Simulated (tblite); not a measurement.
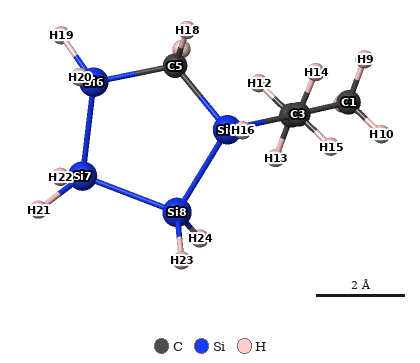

Fig. 1: The input geometry (ball-and-stick view, seen at a tilt; atoms are numbered from 1 in the order of the input). Bond lengths as drawn: C–C 1.52 Å, C–H 1.09 Å, C–Si 1.91 to 1.92 Å, H–Si 1.47 to 1.48 Å and Si–Si 2.32 to 2.33 Å.

**Frequency calculation, with input and output: C$_{4}$H$_{16}$Si$_{4}$**

System: C$_{4}$H$_{16}$Si$_{4}$.
Method: GFN2-xTB harmonic vibrations, gas phase (tblite 0.8.0).

It belongs to a series of runs on one base structure; here: H on Si replaced by nPr.

**The input**
```
{"job": {"kind": "ir", "xc": "GFN2-xTB", "basis": "xTB"}, "charge": 0, "multiplicity": 1}
C     -3.565685    -0.766470     0.221889
C     -2.069978    -0.571352    -0.002292
C     -1.677997     0.902141    -0.014906
Si     0.192950     1.186882    -0.277082
C      1.137808     0.561562     1.273278
Si     2.971480     0.072417     1.013340
Si     3.038190    -0.869383    -1.109647
Si     1.127853     0.047445    -2.084955
H     -3.866412    -0.344951     1.179292
H     -4.135086    -0.272032    -0.562701
H     -3.821325    -1.824205     0.218260
H     -1.522319    -1.091588     0.787728
H     -1.787505    -1.029917    -0.953297
H     -1.997563     1.360684     0.923479
H     -2.232679     1.406487    -0.808556
H      0.379301     2.651381    -0.334430
H      0.617094    -0.316596     1.659852
H      1.071927     1.307152     2.064865
H      3.373376    -0.774057     2.146835
H      3.779554     1.294714     1.133416
H      4.286255    -0.569891    -1.824212
H      3.023019    -2.339662    -1.071538
H      1.434314     0.945069    -3.207487
H      0.231692    -0.946069    -2.696646
```

The first line tells a small driver script what to run in tblite; the rest is the geometry in Å.

Run on 1 CPU thread, shared host.

Launched with:
```bash
OMP_NUM_THREADS=1 python <driver script> task.json out
```

**Output**
```
mode    cm-1     km/mol
  1      22.5      0.03
  2      51.1      0.02
  3      56.6      0.10
  4      77.1      0.35
  5     121.4      0.36
  6     160.2      1.35
  7     182.0      0.16
  8     226.5      4.71
  9     234.8      0.91
 10     245.6      5.29
 11     310.0     37.81
 12     331.2      3.81
 13     361.3     12.14
 14     400.9      5.19
 15     412.5      8.00
 16     424.0     31.18
 17     452.6     11.35
 18     484.3     12.39
 19     512.6    191.37
 20     520.0      2.85
 21     543.5     21.16
 22     588.7    126.09
 23     608.2    182.75
 24     623.8    178.62
 25     627.8     35.55
 26     673.7    166.62
 27     704.5    203.75
 28     744.1    354.71
 29     756.8     23.52
 30     787.1    165.67
 31     809.4    156.23
 32     827.5    288.96
 33     838.2     18.26
 34     850.6    158.82
 35     954.4      1.60
 36    1007.6     21.75
 37    1016.7      2.26
 38    1077.4      5.62
 39    1116.7     29.01
 40    1131.4     50.58
 41    1231.4      1.53
 42    1247.6      2.85
 43    1290.1      0.40
 44    1355.2      2.39
 45    1415.4      0.48
 46    1464.6      0.33
 47    1488.2      0.63
 48    1498.0      1.66
 49    1504.8      2.66
 50    1507.7      0.92
 51    2117.7    188.05
 52    2152.5     37.29
 53    2161.6    189.56
 54    2171.5    149.11
 55    2179.3    276.14
 56    2185.9    719.77
 57    2191.4    628.86
 58    2949.8      1.67
 59    2955.7     36.45
 60    2961.3     65.92
 61    2970.8     23.12
 62    2974.1     47.36
 63    2982.3     27.17
 64    3023.6     51.35
 65    3025.2     51.28
 66    3031.4     35.20
```

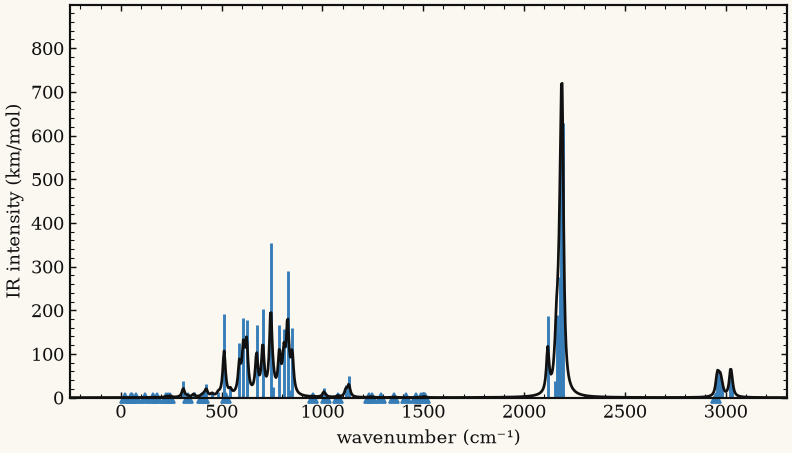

Fig. 2: Harmonic infrared spectrum, unscaled: sticks (degenerate modes added up, dark ones marked on the axis) with a Lorentzian envelope of 16 cm⁻¹ full width, scaled to the tallest stick. 66 modes from 22 to 3031 cm⁻¹, none imaginary. The strongest line is at 2186 cm⁻¹ (720 km/mol).

**Summary**

```tsv
quantity	value
outcome	converged
total energy	−641.7514 eV
zero-point energy	111.3810 kcal/mol
wall time	1.8 s
peak memory	0.18 GiB
```

Hardware used: one thread of Arm Neoverse V1. The machine was shared with other jobs.
